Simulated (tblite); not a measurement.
Run report: C$_{4}$H$_{14}$OSSi$_{2}$, geometry relaxation (part 1 of 2)

System: C$_{4}$H$_{14}$OSSi$_{2}$.
Method: GFN2-xTB geometry optimisation, gas phase (tblite 0.8.0).

It belongs to a series of runs on one base structure; here: H on C replaced by iPr.

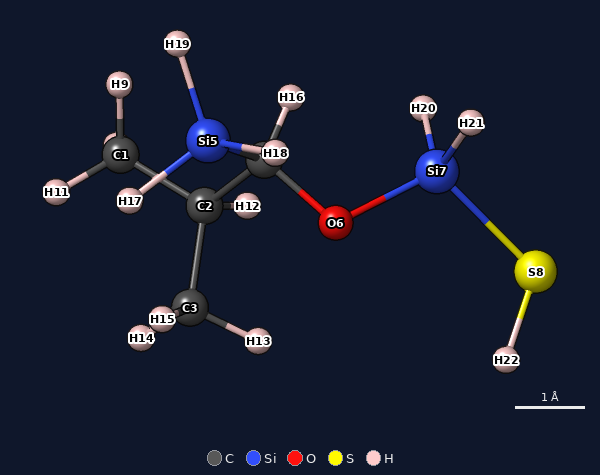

**Figure 1.** The structure as given in the input (ball-and-stick view, seen at a tilt; atoms are numbered from 1 in the order of the input).

## Input file
```
{"job": {"kind": "relax", "xc": "GFN2-xTB", "basis": "xTB"}, "charge": 0, "multiplicity": 1}
C     -1.865900    -1.301200    -0.700700
C     -0.578700    -0.923300    -0.071500
C     -0.470800    -1.261100     1.415900
C     -0.091300     0.467600    -0.404700
Si    -1.232200     1.811300     0.111100
O      1.086900     0.619200     0.358400
Si     2.401200     0.844800    -0.734500
S      4.241700     0.148400     0.123900
H     -2.204300    -0.572200    -1.464400
H     -1.758300    -2.258700    -1.248000
H     -2.677200    -1.502400     0.042300
H      0.186500    -1.610000    -0.544600
H      0.616000    -1.261800     1.664800
H     -0.922300    -2.231100     1.649100
H     -1.003700    -0.493100     2.041400
H      0.130100     0.519600    -1.452100
H     -2.157700     1.426100     1.179100
H     -0.442100     2.967300     0.548100
H     -2.022500     2.302900    -1.057000
H      2.187300     0.109900    -1.981600
H      2.492100     2.299100    -0.983400
H      4.074700    -0.082200     1.507700
```

The first line tells a small driver script what to run in tblite; the rest is the geometry in Å.

Hardware: 1 CPU thread, shared host.

Launched with:
```bash
OMP_NUM_THREADS=1 python <driver script> task.json out
```

## The program's output
```
step      E/eV     max force
  0    -721.69808    3.509
  1    -722.13536    1.710
  2    -722.24800    1.305
  3    -722.29278    0.712
  4    -722.35918    0.562
  5    -722.38486    0.458
  6    -722.41700    0.427
  7    -722.43619    0.361
  8    -722.45450    0.372
  9    -722.46877    0.399
 10    -722.48162    0.355
 11    -722.49415    0.305
 12    -722.50794    0.306
 13    -722.51917    0.232
 14    -722.52780    0.247
 15    -722.53610    0.280
 16    -722.54532    0.272
 17    -722.55445    0.269
 18    -722.56162    0.197
 19    -722.56757    0.189
 20    -722.57452    0.216
 21    -722.58360    0.276
 22    -722.59232    0.296
 23    -722.59784    0.186
 24    -722.60101    0.117
 25    -722.60420    0.175
 26    -722.60869    0.181
 27    -722.61385    0.173
 28    -722.61865    0.156
 29    -722.62301    0.144
 30    -722.62747    0.156
 31    -722.63203    0.160
 32    -722.63623    0.145
 33    -722.63995    0.132
 34    -722.64421    0.154
 35    -722.65030    0.247
 36    -722.65775    0.251
 37    -722.66416    0.152
 38    -722.66867    0.144
 39    -722.67251    0.168
 40    -722.67507    0.286
 41    -722.68220    0.311
 42    -722.68850    0.214
 43    -722.69679    0.123
 44    -722.69898    0.113
 45    -722.70359    0.119
 46    -722.70948    0.159
 47    -722.71217    0.147
 48    -722.71503    0.129
 49    -722.71709    0.130
 50    -722.71929    0.094
 51    -722.72125    0.089
 52    -722.72323    0.082
 53    -722.72472    0.079
 54    -722.72617    0.084
 55    -722.72737    0.076
 56    -722.72852    0.076
 57    -722.72965    0.080
 58    -722.73081    0.099
 59    -722.73181    0.084
 60    -722.73263    0.064
 61    -722.73338    0.072
 62    -722.73427    0.079
 63    -722.73533    0.082
 64    -722.73633    0.077
 65    -722.73724    0.083
 66    -722.73803    0.056
 67    -722.73868    0.052
 68    -722.73924    0.052
 69    -722.73977    0.059
 70    -722.74032    0.058
 71    -722.74081    0.047
 72    -722.74121    0.047
 73    -722.74158    0.042
 74    -722.74209    0.055
 75    -722.74287    0.071
 76    -722.74386    0.081
 77    -722.74492    0.075
 78    -722.74590    0.077
 79    -722.74678    0.069
 80    -722.74766    0.061
 81    -722.74850    0.061
 82    -722.74916    0.056
 83    -722.74962    0.049
 84    -722.74997    0.039
 85    -722.75028    0.036
 86    -722.75064    0.043
 87    -722.75108    0.055
 88    -722.75154    0.051
 89    -722.75193    0.041
 90    -722.75226    0.044
 91    -722.75263    0.051
 92    -722.75323    0.070
 93    -722.75417    0.086
 94    -722.75533    0.072
 95    -722.75641    0.065
 96    -722.75730    0.071
 97    -722.75820    0.071
 98    -722.75943    0.087
 99    -722.75986    0.103
100    -722.76224    0.107
101    -722.76379    0.103
102    -722.76584    0.098
103    -722.76688    0.067
104    -722.76769    0.067
105    -722.76928    0.063
106    -722.77013    0.076
107    -722.77158    0.059
108    -722.77282    0.077
109    -722.77362    0.069
110    -722.77446    0.070
111    -722.77522    0.075
112    -722.77581    0.070
113    -722.77640    0.059
114    -722.77696    0.045
115    -722.77748    0.040
116    -722.77800    0.042
117    -722.77854    0.042
118    -722.77909    0.045
119    -722.77946    0.036
120    -722.77968    0.038
121    -722.77989    0.035
122    -722.78019    0.040
123    -722.78058    0.047
124    -722.78095    0.059
125    -722.78149    0.052
126    -722.78211    0.045
127    -722.78276    0.065
128    -722.78334    0.069
129    -722.78407    0.064
130    -722.78482    0.089
131    -722.78555    0.094
132    -722.78645    0.071
133    -722.78748    0.063
134    -722.78823    0.072
135    -722.78917    0.075
136    -722.79011    0.096
137    -722.79124    0.085
138    -722.79195    0.074
139    -722.79235    0.088
140    -722.79297    0.050
141    -722.79375    0.052
142    -722.79510    0.077
143    -722.79568    0.104
144    -722.79636    0.103
145    -722.79705    0.061
146    -722.79762    0.070
147    -722.79812    0.082
148    -722.79871    0.079
149    -722.79944    0.049
150    -722.80010    0.058
151    -722.80081    0.063
152    -722.80137    0.056
153    -722.80167    0.062
154    -722.80197    0.050
155    -722.80223    0.029
156    -722.80242    0.026
157    -722.80255    0.034
158    -722.80285    0.037
159    -722.80304    0.027
160    -722.80326    0.029
161    -722.80345    0.032
162    -722.80365    0.031
163    -722.80385    0.035
164    -722.80405    0.036
165    -722.80426    0.040
166    -722.80451    0.041
167    -722.80479    0.049
168    -722.80505    0.046
169    -722.80527    0.033
170    -722.80544    0.024
171    -722.80560    0.026
172    -722.80577    0.036
173    -722.80597    0.035
174    -722.80615    0.025
175    -722.80630    0.023
176    -722.80643    0.023
177    -722.80656    0.028
178    -722.80673    0.031
179    -722.80694    0.030
180    -722.80717    0.032
181    -722.80741    0.036
182    -722.80767    0.033
183    -722.80799    0.040
184    -722.80837    0.040
185    -722.80876    0.036
186    -722.80911    0.039
187    -722.80941    0.036
188    -722.80966    0.037
189    -722.80987    0.036
190    -722.81003    0.031
191    -722.81018    0.026
192    -722.81031    0.030
193    -722.81046    0.025
194    -722.81064    0.027
195    -722.81087    0.036
196    -722.81116    0.046
197    -722.81150    0.043
198    -722.81182    0.035
199    -722.81207    0.031
200    -722.81228    0.035
201    -722.81249    0.032
202    -722.81274    0.033
203    -722.81304    0.033
204    -722.81321    0.030
205    -722.81336    0.025
206    -722.81348    0.019
207    -722.81359    0.019
208    -722.81369    0.020
209    -722.81380    0.030
210    -722.81391    0.028
211    -722.81403    0.019
212    -722.81411    0.026
213    -722.81418    0.019
214    -722.81427    0.023
215    -722.81438    0.023
216    -722.81451    0.032
217    -722.81463    0.035
218    -722.81475    0.029
219    -722.81486    0.020
220    -722.81497    0.026
221    -722.81507    0.026
222    -722.81519    0.025
223    -722.81528    0.026
224    -722.81540    0.029
225    -722.81550    0.024
226    -722.81559    0.026
227    -722.81568    0.023
228    -722.81576    0.029
229    -722.81584    0.032
230    -722.81594    0.031
231    -722.81607    0.036
232    -722.81625    0.036
233    -722.81652    0.039
234    -722.81690    0.047
235    -722.81722    0.087
236    -722.81787    0.065
237    -722.81828    0.113
238    -722.81904    0.049
239    -722.81961    0.041
240    -722.82043    0.056
241    -722.82065    0.083
242    -722.82105    0.042
243    -722.82147    0.036
244    -722.82197    0.054
245    -722.82228    0.033
246    -722.82253    0.063
247    -722.82276    0.029
248    -722.82291    0.030
249    -722.82311    0.034
250    -722.82324    0.030
251    -722.82354    0.036
252    -722.82389    0.041
253    -722.82429    0.037
254    -722.82466    0.038
255    -722.82452    0.145
256    -722.82513    0.051
257    -722.82527    0.029
258    -722.82554    0.043
259    -722.82576    0.057
260    -722.82598    0.037
261    -722.82634    0.033
262    -722.82663    0.033
263    -722.82681    0.050
264    -722.82698    0.049
265    -722.82722    0.039
266    -722.82751    0.047
267    -722.82780    0.047
268    -722.82810    0.044
269    -722.82855    0.056
270    -722.82881    0.080
271    -722.82926    0.036
272    -722.82951    0.032
273    -722.82978    0.041
274    -722.82994    0.033
275    -722.83007    0.019
276    -722.83017    0.016
277    -722.83022    0.016
278    -722.83026    0.016
279    -722.83031    0.010
280    -722.83034    0.010
281    -722.83036    0.010
282    -722.83038    0.009
```

## Trajectory as extended XYZ (Å, eV, eV/Å), 10 of the 283 frames kept, from step=0 to step=282
```
22
Properties=species:S:1:pos:R:3:forces:R:3 step=0 energy=-721.69808
C    -1.8659   -1.3012   -0.7007   -2.0620  -0.8770  -0.7920
C    -0.5787   -0.9233   -0.0715    1.6590  -1.6410  -0.2530
C    -0.4708   -1.2611    1.4159   -0.0260   0.8040   0.6540
C    -0.0913    0.4676   -0.4047   -0.1130  -0.8880   1.0010
Si   -1.2322    1.8113    0.1111   -1.3590   1.8410   0.1640
O     1.0869    0.6192    0.3584    2.7130   0.5800  -2.1480
Si    2.4012    0.8448   -0.7345   -1.1070   0.2100   1.8020
S     4.2417    0.1484    0.1239   -0.0010  -0.2490   1.1710
H    -2.2043   -0.5722   -1.4644    0.0510  -0.2510   0.6320
H    -1.7583   -2.2587   -1.2480   -0.0820   0.3940   0.2410
H    -2.6772   -1.5024    0.0423    0.5380   0.5630  -0.5700
H     0.1865   -1.6100   -0.5446   -0.2290   0.4800   0.2780
H     0.6160   -1.2618    1.6648   -0.9900  -0.0500   0.1730
H    -0.9223   -2.2311    1.6491    0.2730   0.1900  -0.2000
H    -1.0037   -0.4931    2.0414    0.5990  -0.6560  -0.5270
H     0.1301    0.5196   -1.4521   -0.1510   0.0440  -0.6390
H    -2.1577    1.4261    1.1791    0.0730  -0.0420  -0.0630
H    -0.4421    2.9673    0.5481    0.0280  -0.1140   0.0400
H    -2.0225    2.3029   -1.0570    0.1660  -0.2700   0.2770
H     2.1873    0.1099   -1.9816    0.2030  -0.0680   0.2060
H     2.4921    2.2991   -0.9834    0.0390  -0.3560   0.0320
H     4.0747   -0.0822    1.5077   -0.2200   0.3540  -1.4790
22
Properties=species:S:1:pos:R:3:forces:R:3 step=31 energy=-722.63203
C    -1.9169   -1.3017   -0.6687    0.0110   0.0240   0.0190
C    -0.5270   -1.0212   -0.0901    0.0590   0.0260  -0.0600
C    -0.4950   -1.3121    1.4100    0.0280   0.0230  -0.0590
C    -0.0823    0.4100   -0.4416    0.0740  -0.0190   0.0380
Si   -1.1973    1.8314    0.2199    0.0540  -0.1340  -0.0250
O     1.2571    0.5822    0.0071    0.0200   0.0500  -0.1190
Si    2.5620    0.9228   -0.8774   -0.1510  -0.0180   0.0490
S     4.1499    0.2047    0.3561    0.1420   0.0280  -0.0090
H    -2.1200   -0.6358   -1.5046   -0.0320  -0.0780  -0.0350
H    -1.9957   -2.3288   -1.0195    0.0080   0.0320   0.0520
H    -2.6814   -1.1434    0.0885   -0.0070   0.0520  -0.0460
H     0.2081   -1.6808   -0.5706   -0.0340  -0.0390   0.0030
H     0.5047   -1.1747    1.8155    0.0060   0.0400  -0.0600
H    -0.7955   -2.3425    1.5871    0.0160  -0.0150  -0.0110
H    -1.1786   -0.6607    1.9495    0.0230  -0.0040  -0.0200
H    -0.0703    0.4829   -1.5409   -0.0300  -0.0290   0.0930
H    -2.0641    1.3553    1.2922   -0.0190   0.0450   0.0950
H    -0.3453    2.9226    0.6791    0.0060   0.0010  -0.0160
H    -2.0469    2.2224   -0.9036   -0.0310   0.1020  -0.0410
H     2.6365    0.2052   -2.1444   -0.0240  -0.0580   0.0400
H     2.7262    2.3549   -1.1244   -0.0600  -0.0320   0.0760
H     3.4614    0.1266    1.4801   -0.0590   0.0010   0.0360
22
Properties=species:S:1:pos:R:3:forces:R:3 step=63 energy=-722.73533
C    -1.9871   -1.2926   -0.6755   -0.0150   0.0070  -0.0110
C    -0.5668   -1.0460   -0.1817    0.0120   0.0180  -0.0300
C    -0.4402   -1.3699    1.3033   -0.0100  -0.0040   0.0090
C    -0.1076    0.3866   -0.4837   -0.0070   0.0350   0.0180
Si   -1.1284    1.8229    0.2853    0.0170   0.0110  -0.0040
O     1.2313    0.5173   -0.0235   -0.0240   0.0010  -0.0780
Si    2.5500    0.9259   -0.8457   -0.0160  -0.0340   0.0380
S     4.0962    0.5058    0.5703    0.0180   0.0150   0.0380
H    -2.0732   -1.0701   -1.7375    0.0040  -0.0090   0.0180
H    -2.2548   -2.3359   -0.5165   -0.0130   0.0430  -0.0210
H    -2.6962   -0.6680   -0.1349    0.0170   0.0010  -0.0080
H     0.1124   -1.7118   -0.7301    0.0260  -0.0220   0.0060
H     0.5392   -1.0745    1.6682    0.0340  -0.0230   0.0060
H    -0.5648   -2.4369    1.4660    0.0080  -0.0430   0.0070
H    -1.1944   -0.8473    1.8841   -0.0380   0.0350  -0.0050
H    -0.1149    0.5181   -1.5764    0.0470  -0.0330   0.0590
H    -1.8612    1.4217    1.4861    0.0180  -0.0030  -0.0220
H    -0.1702    2.8722    0.6225   -0.0090   0.0240   0.0040
H    -2.0589    2.2885   -0.7461   -0.0360  -0.0180   0.0250
H     2.7856    0.1038   -2.0253   -0.0190  -0.0300  -0.0210
H     2.5899    2.3438   -1.1851   -0.0230   0.0160   0.0030
H     3.3038    0.1658    1.5755    0.0090   0.0120  -0.0320
22
Properties=species:S:1:pos:R:3:forces:R:3 step=94 energy=-722.75533
C    -1.9703   -1.2347   -0.7249   -0.0420  -0.0350   0.0110
C    -0.5607   -1.0449   -0.1782   -0.0160  -0.0190   0.0200
C    -0.4845   -1.4101    1.3028    0.0260   0.0090  -0.0210
C    -0.0839    0.3872   -0.4455   -0.0080  -0.0200   0.0130
Si   -1.1269    1.8095    0.3112   -0.0190   0.0490   0.0040
O     1.2447    0.5220    0.0356    0.0120  -0.0220   0.0190
Si    2.5453    0.8984   -0.8293    0.0300   0.0320  -0.0570
S     4.1337    0.7118    0.5859   -0.0190  -0.0090   0.0400
H    -2.0081   -0.9876   -1.7847   -0.0130  -0.0050   0.0360
H    -2.2852   -2.2689   -0.6002    0.0010   0.0190  -0.0080
H    -2.6730   -0.5933   -0.1940    0.0220  -0.0370  -0.0230
H     0.1219   -1.7139   -0.7209   -0.0060   0.0030   0.0100
H     0.5129   -1.1985    1.6832   -0.0310  -0.0160   0.0060
H    -0.6887   -2.4717    1.4384    0.0050   0.0650  -0.0060
H    -1.2043   -0.8403    1.8872    0.0130  -0.0410  -0.0560
H    -0.0696    0.5193   -1.5367    0.0180   0.0370   0.0140
H    -1.6684    1.4610    1.6245    0.0130  -0.0020  -0.0160
H    -0.2391    2.9632    0.4546   -0.0280  -0.0220  -0.0450
H    -2.2172    2.0863   -0.6318    0.0320   0.0160   0.0540
H     2.7861   -0.0310   -1.9307   -0.0170   0.0120   0.0170
H     2.5169    2.2796   -1.3019    0.0100  -0.0270  -0.0070
H     3.4080    0.1759    1.5546    0.0150   0.0120  -0.0040
```

Timing: the GFN2-xTB geometry optimisation behind this (22 atoms in its input) took 5.1 s of wall time on one thread of Arm Neoverse N1, with a peak memory of 0.18 GiB. The machine was shared, so the time is rough.
